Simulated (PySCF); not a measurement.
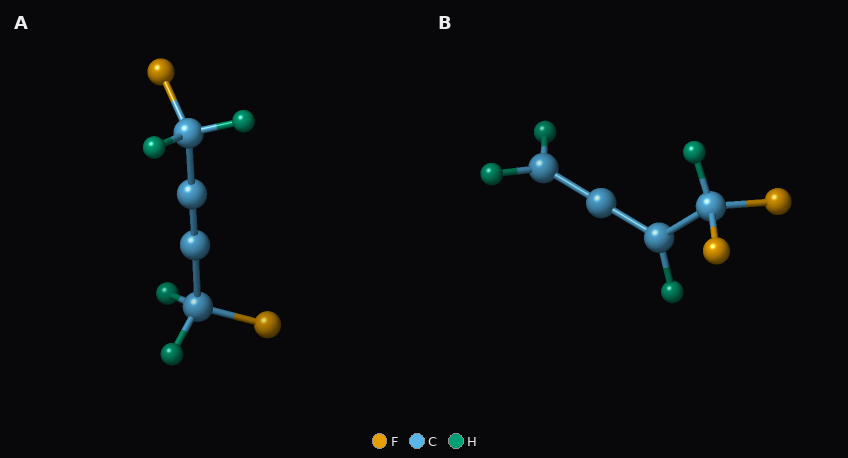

2 stationary structures of one formula. Geometries: PBE0-D3(BJ)/def2-SVP. Electronic energies: PBE0-D3(BJ)/def2-SVP (PySCF 2.14.0), without zero-point energy. No frequency run is at hand to confirm each as a minimum. Each is one conformer, not always the lowest.

> Are they conformers, stereoisomers or constitutional isomers?

They are constitutional isomers of C4H4F2: A `FCC#CCF`, B `C=C=CC(F)F`.

> Which is lowest in energy, and by how much?

B is lowest; A lies 16.8 kcal/mol above it.

Of two timed runs behind this (PBE0-D3(BJ)/def2-SVP geometry optimisation), the shorter took 22 s of wall time and the longer 52 s, on one thread of Arm Neoverse N1 or Arm Neoverse V1. Shared hosts.
